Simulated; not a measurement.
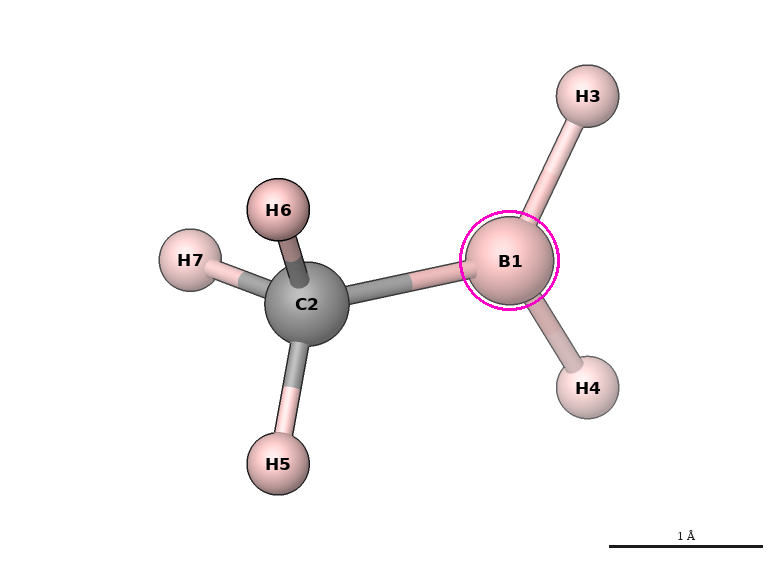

Orthographic view. Distant atoms are faded towards the background colour. The geometry was computed by an optimisation with PBE0-D4/def2-TZVP.

> Name the neighbours of the circled atom.

The circled atom is B1; it is bonded to C2, H3, H4.

> Which atom is farthest from the viewer?

H4, 1.1 Å behind the mean position.

> Which atom is nearest the viewer?

H6, 1.2 Å in front of the mean position.

> Of C2 and H7, which is nearer the viewer?

C2; the bond to H7 points away from the viewer, so it looks shorter than its 1.11 Å.

The PBE0-D4/def2-TZVP relaxation behind this (7 atoms in its input) took 4 s of wall time on 4 threads (processor not recorded). The program was a development build.
